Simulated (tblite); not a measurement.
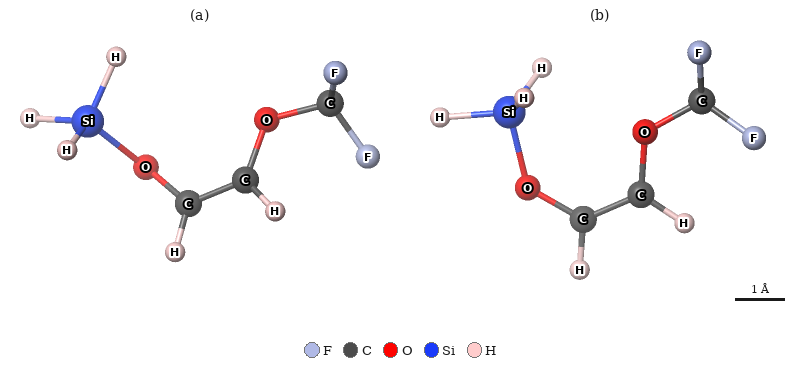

The structure of C₃H₅F₂O₂Si (multiplicity 2) before (left) and after (right) a relaxation, at one scale.

A ball-and-stick model, seen face on.

The calculation used GFN2-xTB geometry optimisation, gas phase (tblite 0.8.0). 

Q: Describe what moved and what it gained.

A: The atom that moves furthest after the best rigid fit is an H atom (1.62 Å). By element the largest moves are H 1.62 Å, F 0.86 Å, O 0.80 Å, C 0.65 Å, Si 0.49 Å. Near-neighbour distances that change, for instance: O–Si 1.744 → 1.649 Å, C–O 1.392 → 1.323 Å, C–O 1.400 → 1.339 Å, C–O 1.379 → 1.355 Å. Bond angles that change, for instance: C–O–Si 117.6° → 131.9°, O–Si–H 107.6° → 96.7°, F–C–O 108.3° → 115.8°. Among other motions, groups turn about C–O by about 95°, C–O by about 65°, O–Si by about 30°. Over 139 geometry steps the energy falls by 21.2 kcal/mol. The run took 0.67 s on 1 thread of Arm Neoverse V2 (shared host).
